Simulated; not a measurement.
The system is linear Hf chain.

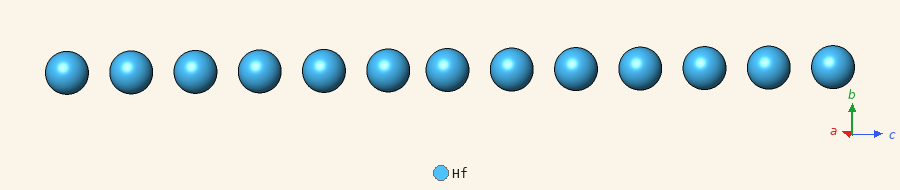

The structure (hafnium blue). Some periodic images of atoms are drawn too.

The cell holds 12 atoms: 12 Hf. Cell: a = 7.500 Å, b = 7.500 Å, c = 31.003 Å, α = 90.0°, β = 90.0°, γ = 90.0°. Vacuum lies along a and b. The structure's axis is c.

```xyz
12
Lattice="7.5000 0.0000 0.0000 0.0000 7.5000 0.0000 0.0000 0.0000 31.0029" Properties=species:S:1:pos:R:3
Hf    3.7500    3.7500    0.0000
Hf    3.7500    3.7500    2.6002
Hf    3.7500    3.7500    5.2005
Hf    3.7500    3.7500    7.8007
Hf    3.7500    3.7500   10.4010
Hf    3.7500    3.7500   13.0012
Hf    3.7500    3.7500   15.4015
Hf    3.7500    3.7500   18.0017
Hf    3.7500    3.7500   20.6019
Hf    3.7500    3.7500   23.2022
Hf    3.7500    3.7500   25.8024
Hf    3.7500    3.7500   28.4027
```

Method: DFT PBE, plane waves, PAW; transmission of a junction in a chain. Run with stretch of the bond -0.2 Å, cutoff 420 eV, 1×1×4 k-mesh, smearing width 0.05 eV, collinear spin, PAW set soft 2, starting moments 0.17 0.17 0.17 0.17 0.17 0.17 0.17 0.17 0.17 0.17 0.17 0.17 μB. The run is spin-polarised. Spin-orbit coupling is left out.

**Question.** What does the calculation give for the transmission against energy?

Each channel passes at most one electron wave, so a value between whole numbers means that at least one channel is partly reflected. At the Fermi level the transmission is 4.43 (spin up) and 3.83 (spin down).

Table of transmission by energy, zero at the Fermi level:

```
energy (eV)  spin up  spin down
     -2.000    0.998      1.000
     -1.790    1.000      0.999
     -1.615    0.997      0.998
     -1.405     1.49      0.998
     -1.195     2.58       2.53
     -0.985     3.30       2.00
     -0.810     3.62       3.63
     -0.600     3.78       3.70
     -0.390     3.84       3.70
     -0.215     3.82       3.74
     -0.005     4.41       3.83
      0.205     5.58       5.55
      0.275     5.64       5.87
      0.415     5.69       5.78
      0.590     5.77       5.72
      0.625     5.78       5.71
      0.800     5.70       5.66
      1.010     5.55       5.72
      1.185     3.56       5.72
      1.395     3.41       3.52
      1.605     2.59       3.17
      1.815     2.49       2.63
```

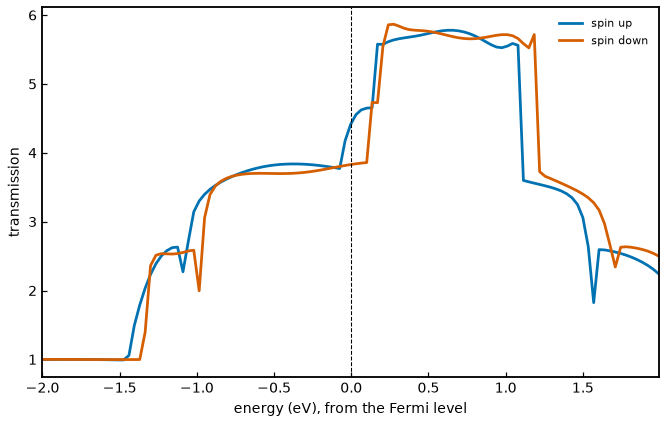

Transmission against energy.

The run (SCF, transmission and DOS, PBE, spin-polarised, Hf, 12 atoms, k-mesh 1×1×4, cutoff 420 eV) took 4 min on 4 threads of Arm Neoverse V2, shared host.

[Logs are printed without paths, hosts, clocks, repeated set-up lines and the standing remarks that a program may print on its own settings, such as how far it seeks lower states.]

[Hosts, paths, dates, database ids (printed as entryN), source tags and the programs' standing remarks are cut or masked in the printed files.]
